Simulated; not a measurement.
# Geometry relaxation of BN$_{2}$H$_{5}$F (part 1 of 2)

The run: geometry relaxation of BN$_{2}$H$_{5}$F, multiplicity 2. Method and program: UKS PBE0-D4/def2-SVP.

The input holds or restrains some coordinates. It belongs to a series of runs on one base structure; here: pulled along the bonds that form and break, towards end B. Figures and captions count atoms from 1; the log counts them from 0 in places.

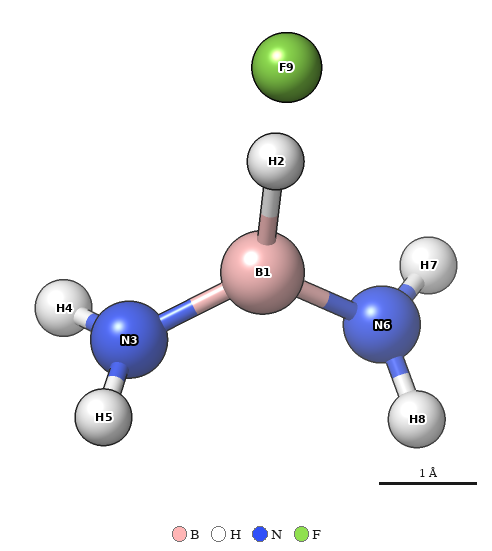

**Figure 1.** The structure as given in the input (ball-and-stick view, seen at a tilt; atoms are numbered from 1 in the order of the input).

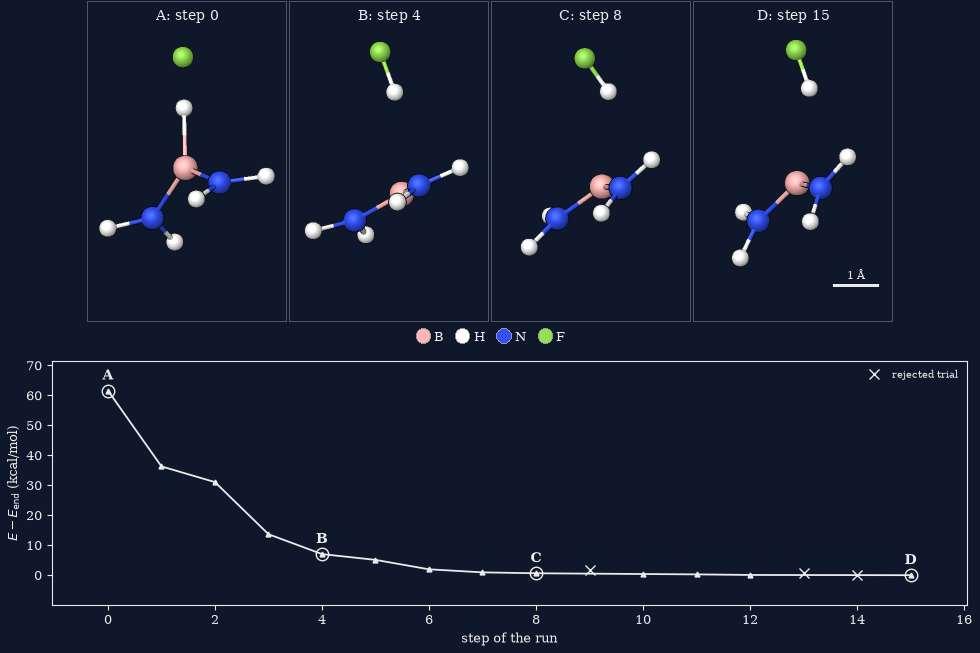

**Figure 2.** Frames of the restrained relaxation (ball-and-stick view, seen at a tilt) above the curves, on which the letters mark them (the first geometry is step 0 here and step 1 in the log).

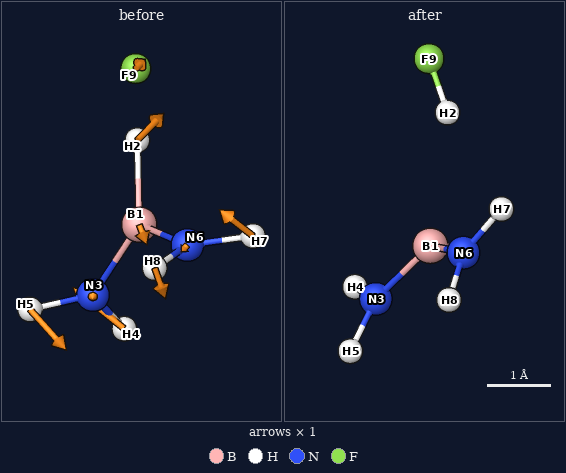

**Figure 3.** Before (left) and after (right) the restrained relaxation, at one scale (ball-and-stick view, seen at a tilt). The orange arrows give the displacements, at true length. The largest move after the best rigid fit is that of H4, 1.07 Å. Largest moves by element: H 1.07 Å, B 0.37 Å, F 0.32 Å, N 0.17 Å. Among the contacts that change: B1–H2 1.440 → 2.380 Å, H2–F9 1.220 → 0.928 Å, B1–N3 1.550 → 1.396 Å, N3–H4 1.060 → 1.009 Å. New bonds form: H2–F9 (1.22 → 0.93 Å). Among the angles that change: N3–B1–N6 120.0° → 130.0°, H4–N3–H5 120.0° → 113.6°, B1–N3–H4 120.0° → 123.0°. After 15 geometry steps the energy has fallen by 61.6 kcal/mol. Largest force component: 4.2 eV/Å at the start, 0.42 eV/Å at the end. The line search rejected the trial steps at points 9, 13, 14 (counted from 0) and went back. (Atoms are counted from 1 in the order of the input.)

These pictures come from the run below.

## Input file
```yaml
crystal:
  periodic: [false, false, false]
  atoms:
    - { symbol: B, position_ang: [0.0, 0.0, 0.0] }
    - { symbol: H, position_ang: [0.0, 0.0, 1.44] }
    - { symbol: "N", position_ang: [1.3423, 0.0, -0.775] }
    - { symbol: H, position_ang: [1.8089, -0.9179, -1.0268] }
    - { symbol: H, position_ang: [1.7937, 0.9179, -1.0532] }
    - { symbol: "N", position_ang: [-1.3423, 0.0, -0.775] }
    - { symbol: H, position_ang: [-2.0112, -0.8164, -0.6764] }
    - { symbol: H, position_ang: [-1.5914, 0.8164, -1.4036] }
    - { symbol: F, position_ang: [0.0, 0.0, 2.66] }
magnetization:
  spin_polarized: true
  initial_magnetization: 1
basis:
  gaussian: { orbitals: def2-SVP }
hamiltonian:
  xc: pbe0
  dispersion: d4
relax:
  f_tol: 0.15
  max_steps: 25
  restrain:
    - { distance: [1, 8], at: 0.92, k: 30.0 }
    - { distance: [0, 1], at: 2.39, k: 30.0 }
```

Command:
```bash
dft run input.yaml --threads 2 --pin off --max-ram 3072MiB --backend cpu --events-out ev --progress --plain --runs-dir out
```

## Log
```
The last accepted step is kept in [file] (removed where the run ends without a failure and the disk answers)
Engine: dft, aarch64-unknown-linux-gnu
Functional definition: PBE0
  parameter a = 0.25
  parameter kappa = 0.804
  parameter beta = 0.06672455060314922
  exchange = (1 - a)*pbe_x(kappa = kappa, mu = beta*pi^2/3) + a*exact_x
  correlation = pbe_c(beta = beta)
906 factors; integrals over basis functions are off by at most 3.5e-4 eV
mean field evaluation 1: about -6432.4270 eV, gradient 4.5e1 eV
mean field evaluation 2: about -6420.8910 eV, gradient 6.8e1 eV
mean field evaluation 4: about -6440.2414 eV, gradient 2.9e0 eV
mean field evaluation 8: about -6440.3140 eV, gradient 3.1e-1 eV
mean field evaluation 16: about -6440.3150 eV, gradient 5.0e-4 eV
mean field -6440.31503670 eV, -236.6772121965 hartree, gradient 6.5e-5 eV, S^2 0.757035; 0 other end points of the search recorded, 0 dependent functions left out
the calculation of the forces begins
reference -6440.31505902 eV, -236.6772130168 hartree; 17, 16 occupied and 64, 65 virtual orbitals, 906 factors
relax step   1: F+E_penalty+E_count = -6440.40304698 eV  Δ(F+E_penalty+E_count) = +0.000e0 eV  max|allowed force component| = 4.201e0 eV/Å  E_restraint = 14.88750000 eV  max|allowed force component, restraints' pulls added| = 3.948e1 eV/Å  Δτ_max = 0.0000 Å  (32 SCF iters, accepted)
  distance H 1 - F 8 = 1.2200 Å
  distance B 0 - H 1 = 1.4400 Å
these checks for a lower state are left out or cut short: starts, cluster_reference, orbital_swaps, neighbouring_geometries, increment
906 factors; integrals over basis functions are off by at most 5.5e-4 eV
mean field -6441.41168745 eV, -236.7175133682 hartree, gradient 2.2e-5 eV, S^2 0.753322; 0 other end points of the search recorded, 0 dependent functions left out
[... from here on the field's lines of each further geometry are left out, up to the last ...]
relax step   2: F+E_penalty+E_count = -6441.50077533 eV  Δ(F+E_penalty+E_count) = -1.098e0 eV  max|allowed force component| = 2.259e0 eV/Å  E_restraint = 4.74094914 eV  max|allowed force component, restraints' pulls added| = 2.194e1 eV/Å  Δτ_max = 0.1994 Å  (39 SCF iters, accepted)
relax step   3: F+E_penalty+E_count = -6441.72831792 eV  Δ(F+E_penalty+E_count) = -2.275e-1 eV  max|allowed force component| = 6.395e0 eV/Å  E_restraint = 0.55829305 eV  max|allowed force component, restraints' pulls added| = 8.531e0 eV/Å  Δτ_max = 0.1987 Å  (39 SCF iters, accepted)
relax step   4: F+E_penalty+E_count = -6442.48237261 eV  Δ(F+E_penalty+E_count) = -7.541e-1 eV  max|allowed force component| = 1.460e0 eV/Å  E_restraint = 0.00215531 eV  max|allowed force component, restraints' pulls added| = 1.468e0 eV/Å  Δτ_max = 0.1963 Å  (33 SCF iters, accepted)
relax step   5: F+E_penalty+E_count = -6442.77012554 eV  Δ(F+E_penalty+E_count) = -2.878e-1 eV  max|allowed force component| = 1.835e0 eV/Å  E_restraint = 0.04735418 eV  max|allowed force component, restraints' pulls added| = 3.095e0 eV/Å  Δτ_max = 0.1947 Å  (37 SCF iters, accepted)
relax step   6: F+E_penalty+E_count = -6442.85384272 eV  Δ(F+E_penalty+E_count) = -8.372e-2 eV  max|allowed force component| = 1.450e0 eV/Å  E_restraint = 0.02557599 eV  max|allowed force component, restraints' pulls added| = 1.553e0 eV/Å  Δτ_max = 0.1941 Å  (32 SCF iters, accepted)
relax step   7: F+E_penalty+E_count = -6442.99040041 eV  Δ(F+E_penalty+E_count) = -1.366e-1 eV  max|allowed force component| = 6.045e-1 eV/Å  E_restraint = 0.00104974 eV  max|allowed force component, restraints' pulls added| = 6.045e-1 eV/Å  Δτ_max = 0.2000 Å  (32 SCF iters, accepted)
relax step   8: F+E_penalty+E_count = -6443.03461429 eV  Δ(F+E_penalty+E_count) = -4.421e-2 eV  max|allowed force component| = 4.688e-1 eV/Å  E_restraint = 0.00053751 eV  max|allowed force component, restraints' pulls added| = 2.613e-1 eV/Å  Δτ_max = 0.1244 Å  (31 SCF iters, accepted)
relax step   9: F+E_penalty+E_count = -6443.04767382 eV  Δ(F+E_penalty+E_count) = -1.306e-2 eV  max|allowed force component| = 4.983e-1 eV/Å  E_restraint = 0.00124454 eV  max|allowed force component, restraints' pulls added| = 2.501e-1 eV/Å  Δτ_max = 0.1018 Å  (30 SCF iters, accepted)
relax step  10: F+E_penalty+E_count = -6443.00615618 eV  Δ(F+E_penalty+E_count) = +4.152e-2 eV  max|allowed force component| = 1.680e0 eV/Å  E_restraint = 0.03756475 eV  max|allowed force component, restraints' pulls added| = 2.973e0 eV/Å  Δτ_max = 0.1936 Å  (33 SCF iters, rejected (line search))
relax step  11: F+E_penalty+E_count = -6443.05858657 eV  Δ(F+E_penalty+E_count) = -1.091e-2 eV  max|allowed force component| = 3.366e-1 eV/Å  E_restraint = 0.00170909 eV  max|allowed force component, restraints' pulls added| = 1.260e-1 eV/Å  Δτ_max = 0.0968 Å  (33 SCF iters, accepted)
relax step  12: F+E_penalty+E_count = -6443.06378188 eV  Δ(F+E_penalty+E_count) = -5.195e-3 eV  max|allowed force component| = 2.247e-1 eV/Å  E_restraint = 0.00308427 eV  max|allowed force component, restraints' pulls added| = 3.649e-1 eV/Å  Δτ_max = 0.0979 Å  (32 SCF iters, accepted)
relax step  13: F+E_penalty+E_count = -6443.07211775 eV  Δ(F+E_penalty+E_count) = -8.336e-3 eV  max|allowed force component| = 3.563e-1 eV/Å  E_restraint = 0.00175135 eV  max|allowed force component, restraints' pulls added| = 1.325e-1 eV/Å  Δτ_max = 0.1500 Å  (30 SCF iters, accepted)
relax step  14: F+E_penalty+E_count = -6443.03693477 eV  Δ(F+E_penalty+E_count) = +3.518e-2 eV  max|allowed force component| = 1.783e0 eV/Å  E_restraint = 0.03658600 eV  max|allowed force component, restraints' pulls added| = 3.239e0 eV/Å  Δτ_max = 0.1952 Å  (31 SCF iters, rejected (line search))
relax step  15: F+E_penalty+E_count = -6443.07323941 eV  Δ(F+E_penalty+E_count) = -1.122e-3 eV  max|allowed force component| = 4.418e-1 eV/Å  E_restraint = 0.00674540 eV  max|allowed force component, restraints' pulls added| = 1.017e0 eV/Å  Δτ_max = 0.0973 Å  (31 SCF iters, rejected (line search))
the calculation of the forces begins
reference -6442.98963473 eV, -236.7755018609 hartree; 17, 16 occupied and 64, 65 virtual orbitals, 906 factors
relax step  16: F+E_penalty+E_count = -6443.07535304 eV  Δ(F+E_penalty+E_count) = -3.235e-3 eV  max|allowed force component| = 4.237e-1 eV/Å  E_restraint = 0.00242782 eV  max|allowed force component, restraints' pulls added| = 9.462e-2 eV/Å  Δτ_max = 0.0474 Å  (33 SCF iters, accepted)
  distance H 1 - F 8 = 0.9278 Å
  distance B 0 - H 1 = 2.3800 Å
906 factors; integrals over basis functions are off by at most 3.8e-4 eV
mean field -6442.98960979 eV, -236.7755009445 hartree, gradient 1.1e-5 eV, S^2 0.752563; 1 other end points of the search recorded, 0 dependent functions left out
the calculation of the forces begins
reference -6442.98963473 eV, -236.7755018609 hartree; 17, 16 occupied and 64, 65 virtual orbitals, 906 factors
Total energy: -6443.07537798 eV, -236.7786528673 hartree
Atom 0 at    -0.012094    -0.138974    -0.341197 Å, force    -0.000613    -0.038602     0.239438 eV/Å
Atom 1 at    -0.002465    -0.564816     2.000331 Å, force    -0.009090    -0.003064    -0.423738 eV/Å
Atom 2 at     1.258110     0.065560    -0.883162 Å, force    -0.012433     0.040044    -0.070758 eV/Å
Atom 3 at     2.108917    -0.132664    -0.377897 Å, force    -0.001219    -0.000670     0.004580 eV/Å
Atom 4 at     1.415768     0.484008    -1.796388 Å, force     0.003495    -0.041173     0.065254 eV/Å
Atom 5 at    -1.271807     0.104168    -0.892118 Å, force     0.016480     0.018958    -0.023078 eV/Å
Atom 6 at    -2.130561    -0.060400    -0.387970 Å, force     0.003281    -0.001122    -0.007274 eV/Å
Atom 7 at    -1.411449     0.514631    -1.810845 Å, force    -0.010625    -0.019766     0.030550 eV/Å
Atom 8 at     0.045581    -0.271512     2.879245 Å, force     0.010724     0.045396     0.185025 eV/Å
Dipole moment:    -0.014739     0.091883    -0.832962 e Å
```

## Trajectory as extended XYZ (Å, eV, eV/Å), 16 frames, from step=1 to step=16
```
9
Properties=species:S:1:pos:R:3:forces:R:3 step=1 energy=-6440.40305
B     0.0000    0.0000    0.0000   -0.3428  -0.4859  -4.2010
H     0.0000    0.0000    1.4400   -0.0088  -0.2623   1.9760
N     1.3423    0.0000   -0.7750   -1.4022   0.7296   1.0166
H     1.8089   -0.9179   -1.0268   -0.7540   1.8763   0.4502
H     1.7937    0.9179   -1.0532   -0.4213  -1.9126   0.5638
N    -1.3423    0.0000   -0.7750    1.7471  -0.1164   1.4102
H    -2.0112   -0.8164   -0.6764    0.7595   2.0006   0.1596
H    -1.5914    0.8164   -1.4036    0.4361  -1.8638   0.7542
F     0.0000    0.0000    2.6600   -0.0135   0.0346  -2.1296
9
Properties=species:S:1:pos:R:3:forces:R:3 step=2 energy=-6441.50078
B    -0.0026   -0.0106   -0.1990   -0.4650  -1.7349  -1.1121
H    -0.0003   -0.0049    1.6393   -0.0102  -0.3275   2.1371
N     1.3470    0.0066   -0.7874   -1.0235   0.9930   0.1963
H     1.8045   -0.8979   -1.0236   -0.4214   1.2772   0.3569
H     1.7958    0.9026   -1.0486   -0.0396  -1.1220   0.0418
N    -1.3455    0.0010   -0.7850    1.5355   0.5687   0.3235
H    -2.0072   -0.7943   -0.6701    0.4975   1.4462   0.3157
H    -1.5914    0.7970   -1.4032   -0.0732  -1.2096  -0.0004
F    -0.0002    0.0006    2.6676   -0.0002   0.1088  -2.2589
```

Run time: the PBE0-D4/def2-SVP relaxation behind this (9 atoms in its input) needed 38 s on 2 threads of Arm Neoverse V1, with a peak memory of 0.19 GiB. The host was shared, and the program was a development build.
